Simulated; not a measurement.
# Dielectric response of BaTe (001) films, part 2 of 5

Wanted: ε of rocksalt BaTe (001) by finite fields on slabs, and the band edges against the vacuum where run.

Plane-wave DFT, PBEsol, built-in PAW.

So far, gap on the k-mesh (eV): step 2 (relaxation, 6 atoms, units 3) 1.57.

## Step 3: Single point on the relaxed film, 6 atoms, units 3

The film was relaxed beforehand; a single point on the relaxed positions gives its levels and potential.

input.yaml reads:

```yaml
crystal:
  lattice:
    - [4.94974747, 0.0, 0.0]
    - [0.0, 4.94974747, 0.0]
    - [0.0, 0.0, 25.0]
  atoms:
    - { symbol: Ba, position: [0.5, 0.5, 0.3645377553] }
    - { symbol: Te, position: [0.0, 0.0, 0.3614733568] }
    - { symbol: Ba, position: [0.0, 0.0, 0.5000000046] }
    - { symbol: Te, position: [0.5, 0.5, 0.4999999904] }
    - { symbol: Ba, position: [0.5, 0.5, 0.6354622632] }
    - { symbol: Te, position: [0.0, 0.0, 0.6385266297] }
kpoints:
  mp_grid: { grid: [6, 6, 1] }
hamiltonian:
  xc: pbesol
scf:
  occupations: { method: fixed }
  convergence: { dr2_threshold: 1.0e-09 }
efield:
  axis: 3
  dipole_correction: true
  ramp_position: 0.97
  ramp_width: 0.06
output:
  eigenvalues: true
  write_potential: true
  write_density: true
  volumetric_format: npy
```

Started as:

```
$ dft run input.yaml --threads 4 --pin off --max-ram 12288MiB --backend cpu --events-out ev --progress --plain --runs-dir out
```

Numbers of over 12 decimals in the logs are rounded to 6 here.

The log of the run:

```text
[...]
Crystal: 6 atoms, lattice volume = 612.500 Å³
Basis set: ecut = 420 eV, 12015 PW (Γ)
Bands: 47, of which v1, the nominal top of the filled ones, is band 39 counted from 1 (38 counted from 0)
Symmetry: 8 space group operations
k-points: 10 of 36
[...]
SCF iter   1: F=—  HF=-38302.225938 eV  |F-HF|=—  |Δ(HF+E_count)|=         —  Δρ=1.24e-3  dr2=2.83e-2  ethr=1.77e-3  p=0.000 e·Å  D=1.20e-7 V/Å  ΔV_dip=-0.00 eV  dr2_dipole=5.42e-10  V_vac-E_F(+/−)=4.39/4.39 eV  ⟨swp⟩=8.1  Hψ=2036  notcnv=0  defer=52
[...]
SCF iter   9: F=-38302.223418 eV  HF=-38302.223418 eV  |F-HF|=3.78e-10  |Δ(HF+E_count)|=   2.20e-9  Δρ=1.75e-7  dr2=1.97e-10  ethr=1.28e-12  p=0.000 e·Å  D=7.68e-8 V/Å  ΔV_dip=-0.00 eV  dr2_dipole=1.80e-14  V_vac-E_F(+/−)=4.32/4.32 eV  ⟨swp⟩=24.9  Hψ=3065  notcnv=0
SCF 1 converged in 9 iterations: F = -38302.223418 eV  dr2 = 1.97e-10
[...]
WARN: The output density's exchange-correlation potential varies sharply where the density is thin. Do not read a vacuum level from v_tot or v_xc, or from such a field of the output density. On a cell that repeats whose density bears no net charge and no dipole along the vacuum's axis use v_es (v_loc + v_h of the components); under efield.dipole_correction with no amplitude use v_es + v_field, which holds any externa [...]
SCF converged after 9 iterations
Free energy (F): -38302.223418 eV
[...]
Internal energy: -38302.223418 eV  (E = F + TS)
E sigma→0 (E₀):  -38302.223418 eV
Fermi energy:    0.160003 eV
Dipole field:    D = 0.000000 V/Å  (p = 0.000001 e·Å, saw-weighted, corrected)
Work function:   Φ+ = 4.3234 eV   Φ− = 4.3234 eV
[...]
--- Band table (eV; the first three rows and the last of 10) ---
  k-point 0: bands = [... 35 lower, 0.0589, 0.0589, 0.1600, 0.1600, 1.7317, 2.2074, 2.8281, 2.8403, ... 4 higher]
  k-point 1: bands = [... 35 lower, -0.4170, -0.2127, -0.1976, -0.1244, 2.2357, 2.6445, 3.0773, 3.2464, ... 4 higher]
  k-point 2: bands = [... 35 lower, -0.6169, -0.6053, -0.5566, -0.3258, 3.2582, 3.2994, 3.5417, 3.7215, ... 4 higher]
  k-point 9: bands = [... 35 lower, -0.5023, -0.3345, -0.3345, 0.0307, 2.0557, 2.0557, 3.3627, 3.3627, ... 4 higher]
```

It took 10 s on 4 threads of Arm Neoverse V1, shared host; peak memory 1.1 GiB; 41 s of CPU time.

Numbers from this step:

| Property | Result |
| --- | --- |
| dipole along the normal | 6.09e-7 e·Å |

Running mean over 3.5 Å of the planar mean; the ramp of the sawtooth is left out. The electron's electrostatic potential energy less the highest filled level by z:

| z (Å) | electron's electrostatic potential energy less the highest filled level (eV) |
| --- | --- |
| 4 | 4.32 |
| 6 | 4.12 |
| 8 | -0.0653 |
| 10 | -1.08 |
| 12 | -1.02 |
| 14 | -1.19 |
| 16 | -0.940 |
| 18 | 2.47 |
| 20 | 4.31 |

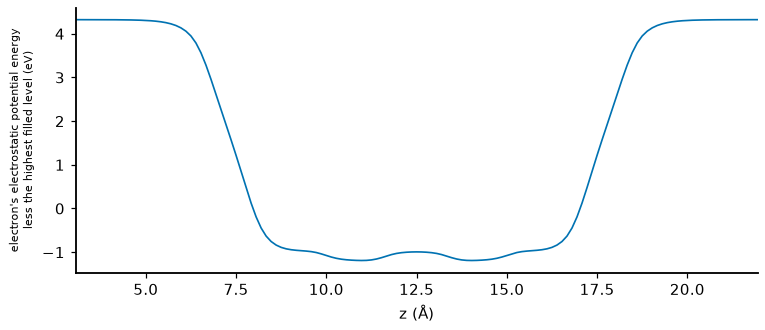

Electron's electrostatic potential energy less the highest filled level, plotted against z.

The gap is 1.57 eV, with the valence edge 4.32 eV and the conduction edge 2.75 eV under the upper vacuum level.

## Step 4: Atoms held, 6 atoms, units 3, field 0.05 V/Å

A sawtooth potential applies the field, turning back in the middle of the vacuum. With the dipole correction the typed value is the field outside the slab. The induced dipole is small, so the SCF threshold is tight.

input.yaml: that of step 3 with these lines changed.

```diff
@@ -18,3 +18,3 @@
   occupations: { method: fixed }
-  convergence: { dr2_threshold: 1.0e-09 }
+  convergence: { dr2_threshold: 1.0e-10 }
 efield:
@@ -24,4 +24,4 @@
   ramp_width: 0.06
+  amplitude: 0.05
 output:
-  eigenvalues: true
   write_potential: true
```

The log of the run:

```text
[...]
Crystal: 6 atoms, lattice volume = 612.500 Å³
Basis set: ecut = 420 eV, 12015 PW (Γ)
Bands: 47, of which v1, the nominal top of the filled ones, is band 39 counted from 1 (38 counted from 0)
Symmetry: 8 space group operations
k-points: 10 of 36
[...]
SCF iter   1: F=—  HF=-38303.175867 eV  |F-HF|=—  |Δ(HF+E_count)|=         —  Δρ=1.16e-2  dr2=3.53e0  ethr=3.10e-3  p=0.071 e·Å  D=2.09e-2 V/Å  ΔV_dip=-0.52 eV  dr2_dipole=4.03e-4  V_vac-E_F(+/−)=7.70/7.09 eV  ⟨swp⟩=7.3  Hψ=1895  notcnv=0  defer=57
[...]
SCF iter  12: F=-38302.224968 eV  HF=-38302.224968 eV  |F-HF|=1.02e-10  |Δ(HF+E_count)|=  9.60e-10  Δρ=1.26e-7  dr2=7.54e-11  ethr=1.00e-12  p=0.062 e·Å  D=1.83e-2 V/Å  ΔV_dip=-0.46 eV  dr2_dipole=2.88e-14  V_vac-E_F(+/−)=4.64/3.96 eV  ⟨swp⟩=21.9  Hψ=3311  notcnv=0
SCF 1 converged in 12 iterations: F = -38302.224968 eV  dr2 = 7.54e-11
[...]
SCF converged after 12 iterations
[...]
Free energy (F): -38302.224968 eV
[...]
Internal energy: -38302.224968 eV  (E = F + TS)
E sigma→0 (E₀):  -38302.224968 eV
Fermi energy:    0.165620 eV
Dipole field:    D = 0.018313 V/Å  (p = 0.061987 e·Å, saw-weighted, corrected)
Work function:   not extracted (applied field tilts the vacuum); planar V_es + V_field profile in the machine report
[...]
--- Band table (eV; the first three rows and the last of 10) ---
  k-point 0: bands = [... 35 lower, 0.0529, 0.0529, 0.1656, 0.1656, 1.7308, 2.2073, 2.8284, 2.8337, ... 4 higher]
  k-point 1: bands = [... 35 lower, -0.4041, -0.2114, -0.2057, -0.1167, 2.2347, 2.6443, 3.0706, 3.2321, ... 4 higher]
  k-point 2: bands = [... 35 lower, -0.6192, -0.6167, -0.5457, -0.3238, 3.2481, 3.3054, 3.5370, 3.7205, ... 4 higher]
  k-point 9: bands = [... 35 lower, -0.5040, -0.3325, -0.3325, 0.0319, 2.0552, 2.0552, 3.3625, 3.3625, ... 4 higher]
```

It took 12 s on 4 threads; peak memory 1.1 GiB.

Numbers from this step:

```
gap on the k-mesh       : 1.565 eV
dipole along the normal : 0.06199 e·Å
```

The dipole is 0.0620 e·Å, and the gap on the mesh 1.565 eV.

## Step 5: Atoms held, 6 atoms, units 3, field -0.05 V/Å

input.yaml: that of step 4 with these lines changed.

```diff
@@ -24,3 +24,3 @@
   ramp_width: 0.06
-  amplitude: 0.05
+  amplitude: -0.05
 output:
```

The log of the run:

```text
[...]
Crystal: 6 atoms, lattice volume = 612.500 Å³
Basis set: ecut = 420 eV, 12015 PW (Γ)
Bands: 47, of which v1, the nominal top of the filled ones, is band 39 counted from 1 (38 counted from 0)
Symmetry: 8 space group operations
k-points: 10 of 36
[...]
k-point 0: bands = [... 35 lower, 0.0529, 0.0529, 0.1656, 0.1656, 1.7308, 2.2073, 2.8284, 2.8337, ... 4 higher]
  k-point 1: bands = [... 35 lower, -0.4041, -0.2114, -0.2057, -0.1167, 2.2347, 2.6443, 3.0706, 3.2321, ... 4 higher]
  k-point 2: bands = [... 35 lower, -0.6192, -0.6167, -0.5457, -0.3238, 3.2481, 3.3054, 3.5370, 3.7205, ... 4 higher]
  k-point 9: bands = [... 35 lower, -0.5040, -0.3325, -0.3325, 0.0319, 2.0552, 2.0552, 3.3625, 3.3625, ... 4 higher]
[key lines of the parts left out:]
SCF converged after 12 iterations
Free energy (F): -38302.224968 eV
Fermi energy:    0.165620 eV
Dipole field:    D = -0.018313 V/Å  (p = -0.061986 e·Å, saw-weighted, corrected)
```

Elapsed: 12 s, on 4 threads; peak memory 1.1 GiB; 47 s of CPU time.

The dipole is -0.0620 e·Å, and the gap on the mesh 1.565 eV.

## Step 6: Response with the atoms held, 6 atoms, units 3

This step: plane-wave DFT, PBEsol, built-in PAW; response to a field along the normal, atoms held.

The two fields give this film's response with the atoms held: the electronic part.

This step gave:

```
equivalent conductor thickness p/(ε₀AE) : 9.156 Å
distance between the outer atoms        : 6.926 Å
thickness                               : 10.5 Å
```

Local field over the applied field, running mean. From the potentials at -0.05 and 0.05 V/Å; running mean over 3.5 Å, taken twice. The local field over applied field by z:

| z (Å) | local field over applied field |
| --- | --- |
| 5 | 0.927 |
| 6 | 0.800 |
| 7 | 0.607 |
| 8 | 0.399 |
| 9 | 0.243 |
| 10 | 0.165 |
| 11 | 0.150 |
| 12 | 0.152 |
| 13 | 0.152 |
| 14 | 0.150 |
| 15 | 0.165 |
| 16 | 0.243 |
| 17 | 0.399 |
| 18 | 0.607 |
| 19 | 0.800 |
| 20 | 0.927 |

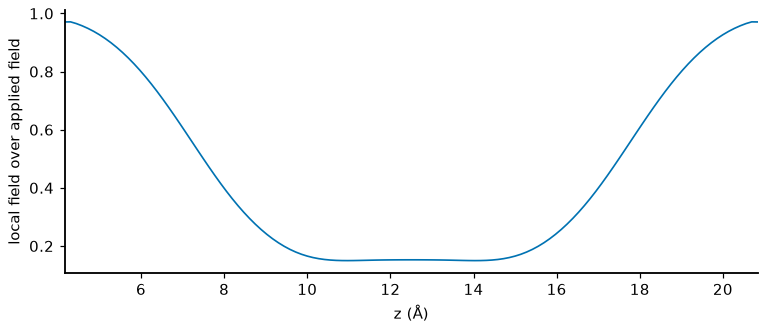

Local field over applied field against z.

The induced electron density oscillates, so the rows of the table below give means over windows of 2 Å about each position, cut where the curve ends. Its maxima inside the range that stand out by 2 % of the span (Å: e/Å³ per V/Å): 7.8: 0.00317, 11.5: 0.00171, 14.9: 0.00176. Its minima: 10.1: -0.00176, 13.5: -0.00171, 17.2: -0.00317.

Electrons, planar mean, per unit field. Table of induced electron density by z; means over each step:

| z (Å) | induced electron density (e/Å³ per V/Å) |
| --- | --- |
| 6 | 7.0e-4 |
| 8 | 0.00197 |
| 10 | -7.5e-4 |
| 12 | 6.3e-4 |
| 14 | -1.6e-4 |
| 16 | -2.9e-4 |
| 18 | -0.00198 |
| 20 | -1.5e-4 |

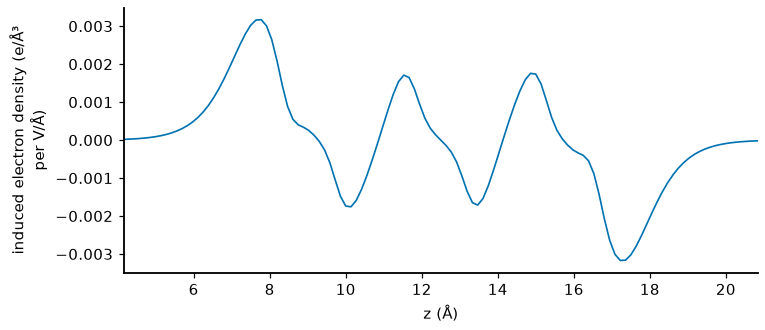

Induced electron density, plotted against z.

By hand: between -0.05 and 0.05 V/Å the dipole changes by 0.1240 e·Å, a slope of 1.240 e·Å²/V. A perfect conductor of thickness t has p = ε₀AEt, so t = 180.95 × 1.240 / 24.500 = 9.16 Å (e/ε₀ = 180.95 V·Å, A in Å²).

The induced dipole is that of a conductor 9.16 Å thick.

## Step 7: Field on, atoms free, 6 atoms, field 0.05 V/Å

This step: plane-wave DFT, PBEsol, built-in PAW.

Now the atoms may follow the field. A weak field makes forces of meV/Å to tens of meV/Å, so the force tolerance is set well below the usual one.

input.yaml: that of step 5 with these lines changed.

```diff
@@ -24,3 +24,6 @@
   ramp_width: 0.06
-  amplitude: -0.05
+  amplitude: 0.05
+relax:
+  f_tol: 0.0006
+  max_steps: 70
 output:
```

The log of the run:

```text
[...]
Crystal: 6 atoms, lattice volume = 612.500 Å³
Basis set: ecut = 420 eV, 12015 PW (Γ), exchange–correlation on 72×72×360 points (8 copies of the dense FFT grid, shifted against one another)
Bands: 47, of which v1, the nominal top of the filled ones, is band 39 counted from 1 (38 counted from 0)
Symmetry: 8 space group operations
k-points: 10 of 36
[...]
SCF iter   1: F=—  HF=-38303.175849 eV  |F-HF|=—  |Δ(HF+E_count)|=         —  Δρ=1.16e-2  dr2=3.53e0  ethr=3.10e-3  p=0.071 e·Å  D=2.09e-2 V/Å  ΔV_dip=-0.52 eV  dr2_dipole=4.03e-4  V_vac-E_F(+/−)=7.70/7.09 eV  ⟨swp⟩=7.3  Hψ=1895  notcnv=0  defer=57
[...]
SCF iter  12: F=-38302.224951 eV  HF=-38302.224951 eV  |F-HF|=2.55e-10  |Δ(HF+E_count)|=  9.90e-10  Δρ=1.26e-7  dr2=7.59e-11  ethr=1.00e-12  p=0.062 e·Å  D=1.83e-2 V/Å  ΔV_dip=-0.46 eV  dr2_dipole=4.23e-14  V_vac-E_F(+/−)=4.64/3.96 eV  ⟨swp⟩=6.9  Hψ=2899  notcnv=0
SCF 1 converged in 12 iterations: F = -38302.224951 eV  dr2 = 7.59e-11
[...]
relax step   1: F+E_penalty+E_count = -38302.22495069 eV  Δ(F+E_penalty+E_count) = +0.000e0 eV  max|allowed force component| = 2.231e-2 eV/Å  Δτ_max = 0.0000 Å  (12 SCF iters, accepted)
[...]
SCF iter   9: F=-38302.225115 eV  HF=-38302.225115 eV  |F-HF|=0.00e0  |Δ(HF+E_count)|=  2.55e-10  Δρ=5.32e-8  dr2=1.31e-11  ethr=1.00e-12  p=0.075 e·Å  D=2.22e-2 V/Å  ΔV_dip=-0.55 eV  dr2_dipole=2.51e-14  V_vac-E_F(+/−)=4.60/4.01 eV  ⟨swp⟩=7.1  Hψ=2361  notcnv=0
SCF 2 converged in 9 iterations: F = -38302.225115 eV  dr2 = 1.31e-11
relax step   2: F+E_penalty+E_count = -38302.22511519 eV  Δ(F+E_penalty+E_count) = -1.645e-4 eV  max|allowed force component| = 1.299e-2 eV/Å  Δτ_max = 0.0090 Å  (9 SCF iters, accepted)
SCF iter   1: F=—  HF=-38302.225156 eV  |F-HF|=—  |Δ(HF+E_count)|=         —  Δρ=4.20e-5  dr2=5.65e-5  ethr=1.18e-6  p=0.075 e·Å  D=2.22e-2 V/Å  ΔV_dip=-0.55 eV  dr2_dipole=3.98e-5  V_vac-E_F(+/−)=4.60/4.01 eV  ⟨swp⟩=5.4  Hψ=929  notcnv=0  defer=60
[...]
SCF iter   8: F=-38302.225174 eV  HF=-38302.225174 eV  |F-HF|=0.00e0  |Δ(HF+E_count)|=  4.00e-10  Δρ=4.78e-8  dr2=1.12e-11  ethr=1.00e-12  p=0.071 e·Å  D=2.09e-2 V/Å  ΔV_dip=-0.52 eV  dr2_dipole=1.94e-13  V_vac-E_F(+/−)=4.61/4.00 eV  ⟨swp⟩=7.4  Hψ=2447  notcnv=0
SCF 3 converged in 8 iterations: F = -38302.225174 eV  dr2 = 1.12e-11
relax step   3: F+E_penalty+E_count = -38302.22517384 eV  Δ(F+E_penalty+E_count) = -5.865e-5 eV  max|allowed force component| = 1.035e-3 eV/Å  Δτ_max = 0.0034 Å  (8 SCF iters, accepted)
SCF iter   1: F=—  HF=-38302.225174 eV  |F-HF|=—  |Δ(HF+E_count)|=         —  Δρ=2.24e-6  dr2=2.27e-7  ethr=1.00e-9  p=0.071 e·Å  D=2.09e-2 V/Å  ΔV_dip=-0.52 eV  dr2_dipole=4.12e-9  V_vac-E_F(+/−)=4.61/4.00 eV  ⟨swp⟩=3.8  Hψ=908  notcnv=0  defer=39
[...]
SCF iter   5: F=-38302.225174 eV  HF=-38302.225174 eV  |F-HF|=1.46e-11  |Δ(HF+E_count)|=  6.55e-11  Δρ=7.92e-8  dr2=2.33e-11  ethr=1.00e-12  p=0.071 e·Å  D=2.09e-2 V/Å  ΔV_dip=-0.52 eV  dr2_dipole=2.10e-14  V_vac-E_F(+/−)=4.61/4.00 eV  ⟨swp⟩=7.3  Hψ=2527  notcnv=0
SCF 4 converged in 5 iterations: F = -38302.225174 eV  dr2 = 2.33e-11
relax step   4: F+E_penalty+E_count = -38302.22517399 eV  Δ(F+E_penalty+E_count) = -1.544e-7 eV  max|allowed force component| = 1.635e-4 eV/Å  Δτ_max = 0.0002 Å  (5 SCF iters, accepted)
NSCF: frozen V_eff on 10 k-points
[...]
SCF converged after 5 iterations
[...]
Free energy (F): -38302.225174 eV
[...]
Internal energy: -38302.225174 eV  (E = F + TS)
E sigma→0 (E₀):  -38302.225174 eV
Fermi energy:    0.160690 eV
Dipole field:    D = 0.020933 V/Å  (p = 0.070857 e·Å, saw-weighted, corrected)
Work function:   not extracted (applied field tilts the vacuum); planar V_es + V_field profile in the machine report
[...]
--- Forces (eV/Å), atoms counted from 1 ---
  atom   1  Ba    -0.00000000     0.00000000    -0.00005856
  atom   2  Te    -0.00000000     0.00000000    -0.00009436
  atom   3  Ba     0.00000000     0.00000000     0.00016339
  atom   4  Te     0.00000000     0.00000000     0.00016356
  atom   5  Ba    -0.00000000     0.00000000    -0.00006765
  atom   6  Te     0.00000000     0.00000000    -0.00010607
  max |Σ_I F_I| component: 3.09e-7 eV/Å
--- Band table (eV; the first three rows and the last of 10) ---
  k-point 0: bands = [... 35 lower, 0.0577, 0.0577, 0.1607, 0.1607, 1.7313, 2.2074, 2.8285, 2.8378, ... 4 higher]
  k-point 1: bands = [... 35 lower, -0.4154, -0.2122, -0.1990, -0.1235, 2.2354, 2.6445, 3.0746, 3.2408, ... 4 higher]
  k-point 2: bands = [... 35 lower, -0.6176, -0.6071, -0.5552, -0.3252, 3.2529, 3.3028, 3.5406, 3.7215, ... 4 higher]
  k-point 9: bands = [... 35 lower, -0.5030, -0.3342, -0.3342, 0.0310, 2.0558, 2.0558, 3.3632, 3.3632, ... 4 higher]
--- Relaxed structure (4 steps of the walk, 4 accepted, 0 SCFs on fresh bases) ---
  F+E_penalty+E_count = -38302.22517399 eV   max|allowed force component| = 1.635e-4 eV/Å
  atoms:
    - { symbol: Ba, position: [0.5, 0.5, 0.364754] }
    - { symbol: Te, position: [0, 0.0, 0.361269] }
    - { symbol: Ba, position: [0, 0.0, 0.500016] }
    - { symbol: Te, position: [0.5, 0.5, 0.500036] }
    - { symbol: Ba, position: [0.5, 0.5, 0.635647] }
    - { symbol: Te, position: [0, 0.0, 0.638278] }
```

It took 28 s on 4 threads; peak memory 1.1 GiB; 1.8 min of CPU time.

Step by step:

| step | energy less that of the first step (eV) | largest force component (eV/Å) |
| --- | --- | --- |
| 1 | 0.0000 | 0.0223 |
| 2 | -0.0002 | 0.0130 |
| 3 | -0.0002 | 0.0010 |
| 4 | -0.0002 | 0.0002 |

The run keeps the 8 symmetry operations that it works with, so distortions that break them were not tested.

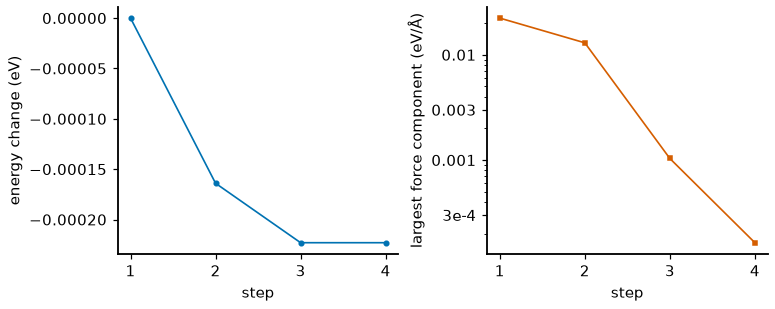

Energy and largest force along the relaxation.

Final coordinates:

```xyz
6
Lattice="4.9497 0.0000 0.0000 0.0000 4.9497 0.0000 0.0000 0.0000 25.0000" Properties=species:S:1:pos:R:3
Ba    2.4749    2.4749    9.1188
Te    0.0000    0.0000    9.0317
Ba    0.0000    0.0000   12.5004
Te    2.4749    2.4749   12.5009
Ba    2.4749    2.4749   15.8912
Te    0.0000    0.0000   15.9569
```

This step gave:

```
gap on the k-mesh       : 1.571 eV
dipole along the normal : 0.07086 e·Å
```

The relaxation took 4 steps and lowered the energy by 2.2e-4 eV; the largest force on the free atoms ends at 1.6e-4 eV/Å.

The dipole is 0.0709 e·Å, and the gap on the mesh 1.571 eV.

## Step 8: Relaxing in the field, 6 atoms, field -0.05 V/Å

The opposite sign, again from the field-free geometry; the difference of the two cancels what relaxes without a field.

input.yaml: that of step 7 with these lines changed.

```diff
@@ -24,3 +24,3 @@
   ramp_width: 0.06
-  amplitude: 0.05
+  amplitude: -0.05
 relax:
```

The log of the run:

```text
[...]
Crystal: 6 atoms, lattice volume = 612.500 Å³
Basis set: ecut = 420 eV, 12015 PW (Γ), exchange–correlation on 72×72×360 points (8 copies of the dense FFT grid, shifted against one another)
Bands: 47, of which v1, the nominal top of the filled ones, is band 39 counted from 1 (38 counted from 0)
Symmetry: 8 space group operations
k-points: 10 of 36
[...]
--- Relaxed structure (4 steps of the walk, 4 accepted, 0 SCFs on fresh bases) ---
  F+E_penalty+E_count = -38302.22517399 eV   max|allowed force component| = 1.636e-4 eV/Å
  atoms:
    - { symbol: Ba, position: [0.5, 0.5, 0.364353] }
    - { symbol: Te, position: [0, 0.0, 0.361722] }
    - { symbol: Ba, position: [0, 0.0, 0.499984] }
    - { symbol: Te, position: [0.5, 0.5, 0.499964] }
    - { symbol: Ba, position: [0.5, 0.5, 0.635246] }
    - { symbol: Te, position: [0, 0.0, 0.638731] }
[key lines of the parts left out:]
SCF converged after 5 iterations
Free energy (F): -38302.225174 eV
Fermi energy:    0.160690 eV
Dipole field:    D = -0.020933 V/Å  (p = -0.070857 e·Å, saw-weighted, corrected)
```

The job ended after 28 s (4 threads; peak memory 1 GiB).

Relaxation path:

| step | energy less that of the first step (eV) | largest force component (eV/Å) |
| --- | --- | --- |
| 1 | 0.0000 | 0.0223 |
| 2 | -0.0002 | 0.0130 |
| 3 | -0.0002 | 0.0010 |
| 4 | -0.0002 | 0.0002 |

Forces are held to the 8 operations that the run works with; a distortion that breaks them can't arise in this run.

The relaxed structure:

```xyz
6
Lattice="4.9497 0.0000 0.0000 0.0000 4.9497 0.0000 0.0000 0.0000 25.0000" Properties=species:S:1:pos:R:3
Ba    2.4749    2.4749    9.1088
Te    0.0000    0.0000    9.0431
Ba    0.0000    0.0000   12.4996
Te    2.4749    2.4749   12.4991
Ba    2.4749    2.4749   15.8812
Te    0.0000    0.0000   15.9683
```

The relaxation took 4 steps and lowered the energy by 2.2e-4 eV; the largest force on the free atoms ends at 1.6e-4 eV/Å.

The dipole is -0.0709 e·Å, and the gap on the mesh 1.571 eV.

## Step 9: Response with the atoms relaxed, 6 atoms, units 3

This step: plane-wave DFT, PBEsol, built-in PAW; response to a field along the normal, atoms relaxed.

The two relaxed runs give the static response.

This step gave:

```
equivalent conductor thickness p/(ε₀AE) : 10.47 Å
distance between the outer atoms        : 6.925 Å
```

Local field over the applied field, running mean. From the potentials at -0.05 and 0.05 V/Å; running mean over 3.5 Å, taken twice. Table of local field over applied field by z:

| z (Å) | local field over applied field |
| --- | --- |
| 5 | 0.921 |
| 6 | 0.780 |
| 7 | 0.528 |
| 8 | 0.281 |
| 9 | 0.0350 |
| 10 | 0.0298 |
| 11 | 0.0707 |
| 12 | 0.117 |
| 13 | 0.117 |
| 14 | 0.0707 |
| 15 | 0.0298 |
| 16 | 0.0350 |
| 17 | 0.281 |
| 18 | 0.528 |
| 19 | 0.780 |
| 20 | 0.921 |

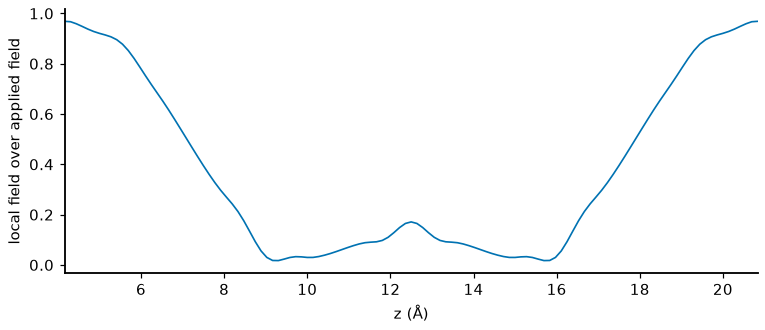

Local field over applied field against z.

The induced dipole is that of a conductor 10.47 Å thick.

[end of part 2 of 5]

[Logs are printed without paths, hosts, clocks, repeated set-up lines and the standing remarks that a program may print on its own settings, such as how far it seeks lower states.]

[Hosts, paths, dates, database ids (printed as entryN), source tags and the programs' standing remarks are cut or masked in the printed files.]

[Maps of the electrostatic potential energy from the program leave out the sawtooth potential of an applied field or a dipole correction, so their vacuum need not be flat; planar profiles and work functions include it.]
